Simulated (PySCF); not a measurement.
**C6H5O, charge −1, SMILES `[O-]c1ccccc1`: what the electrons do**

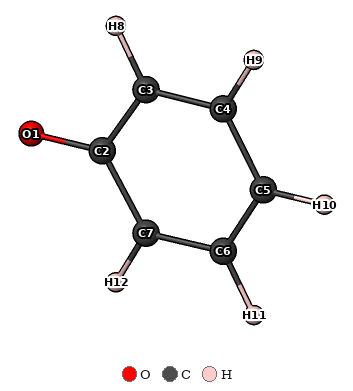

The molecule, with its atoms numbered as below. No frequency check shows the geometry to be a minimum.

Cartesian coordinates (Å):

```
O1       2.3239    0.0000    0.0000
C2       1.0627   -0.0000    0.0000
C3       0.2844   -1.2024    0.0000
C4      -1.0879   -1.1925    0.0000
C5      -1.8018   -0.0000    0.0000
C6      -1.0880    1.1924    0.0000
C7       0.2843    1.2024    0.0000
H8       0.8194   -2.1472    0.0000
H9      -1.6322   -2.1365    0.0000
H10     -2.8871    0.0000    0.0000
H11     -1.6323    2.1364    0.0000
H12      0.8194    2.1472    0.0000
```

Part 1: Bonding charge

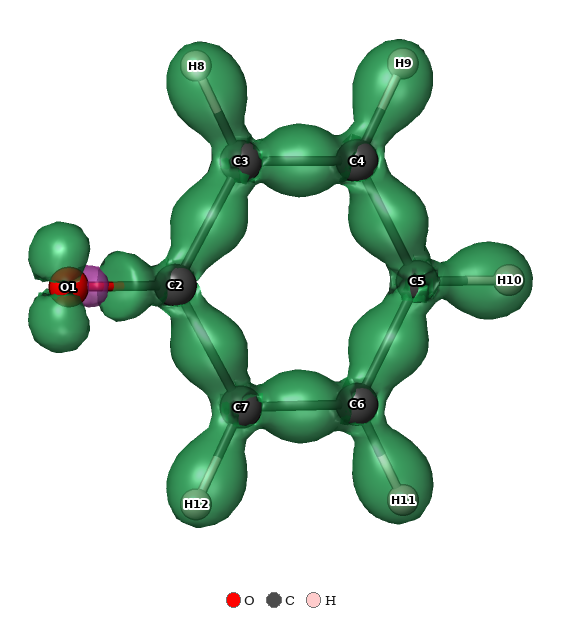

Deformation density (molecule less spherical, spin-averaged free atoms at the same positions), surfaces at ±0.23 e/Å³; green: gain, purple: loss.

Computed with PySCF, PBE/6-31+G*, geometry: GFN2-xTB. The highest occupied Kohn–Sham orbital has positive energy, a self-interaction fault of such functionals for anions.

Describe the bonding that the map shows.

Answer. C3–C4 and C6–C7: +0.61 e/Å³ at the bond critical point (bond length 1.37 Å). C3–H8 and C7–H12: +0.61 e/Å³ at the bond critical point (bond length 1.09 Å). C4–H9 and C6–H11: +0.60 e/Å³ at the bond critical point (bond length 1.09 Å). C5–H10: +0.59 e/Å³ at the bond critical point (bond length 1.08 Å). C5–C6 and C4–C5: +0.58 e/Å³ at the bond critical point (bond length 1.39 Å). C2–C3 and C2–C7: +0.57 e/Å³ at the bond critical point (bond length 1.43 Å). O1–C2: +0.47 e/Å³ at the bond critical point (bond length 1.26 Å). In all, 2.9 electrons gather in the regions of gain relative to the promolecule of neutral atoms (this includes the anion's extra charge).

Where do the Hirshfeld charges lie?

Answer. The highest Hirshfeld charge is on H9 and H11 (+0.01 e), the lowest on O1 (−0.45 e).

```
atom  charge (e)
  O1       −0.45
  C2       +0.01
  C3       −0.13
  C4       −0.11
  C5       −0.15
  C6       −0.11
  C7       −0.13
  H8       +0.01
  H9       +0.01
 H10        0.00
 H11       +0.01
 H12       +0.01
```

Part 2: Electrostatic potential

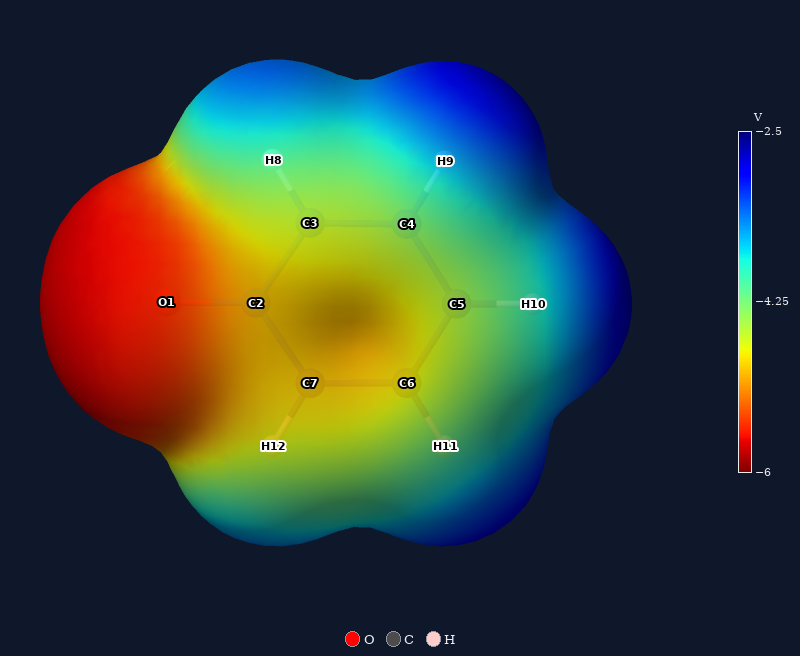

Electrostatic potential on the surface of electron density 0.001 a.u.

Where are the extremes of the potential on the surface?

Answer. Highest: −2.76 V, 1.4 Å from H10. Further maxima include −3.30 V, 1.4 Å from H8, and at like points elsewhere. Lowest: −5.74 V, 1.9 Å from O1. Further minima include −5.03 V, near C4 (2.17 Å), C3 (2.23 Å) and C5 (2.24 Å), and at like points elsewhere. The surface is sampled at points, so like sites can differ by a few per cent and only the strongest of them is named.

Part 3: In an electric field

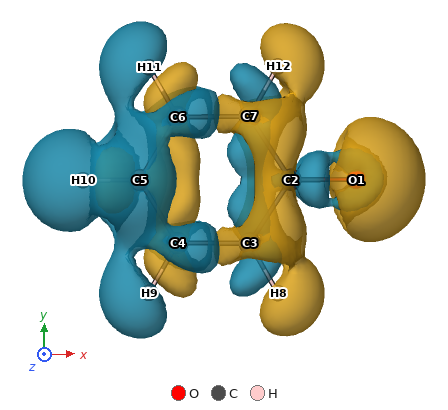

Change of the electron density in a uniform field of 0.10 V/Å, surfaces at ±0.0006 e/Å³ (yellow: gain, teal: loss).

Level of theory: M06-2X/6-31G* (PySCF), at a geometry from GFN2-xTB. For an anion such functionals hold the outermost electrons too loosely, so the response is rough. The basis has no diffuse functions, which an anion needs.

Along which Cartesian direction does the field point?

Answer. Along −x: electrons gather on the +x side, against the field.

How large is the response?

Answer. The induced dipole is 0.45 D (along the field); α along this axis, from the fields in both directions, is 90 bohr³ (13.3 Å³).

Which atoms gain and lose the most charge?

Answer. Electrons gather most on O1 (Hirshfeld charge changes by −0.011 e) and leave C5 most (+0.006 e); 0.035 electrons are displaced in all.

Part 4: Localised orbitals

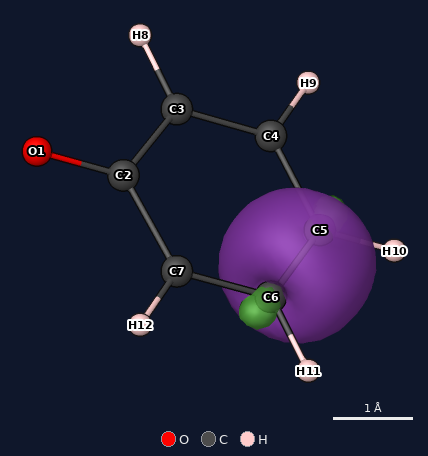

Intrinsic bond orbitals (IBO), occupied; each surface holds about 85 % of the orbital's density. Energies are diagonal elements of the Fock matrix.

PySCF calculation, r2SCAN/def2-SVPD, gas phase; geometry: GFN2-xTB.

What does this orbital represent?

Answer. σ bond C6–C5 (C6 50 %, C5 49 %; −10.3 eV).

Cost: 3 timed runs behind this (inputs of 12 atoms) needed 19 to 45 s of wall time each, on one thread of Intel Xeon 6975P-C (Granite Rapids). The hosts were shared with other jobs.
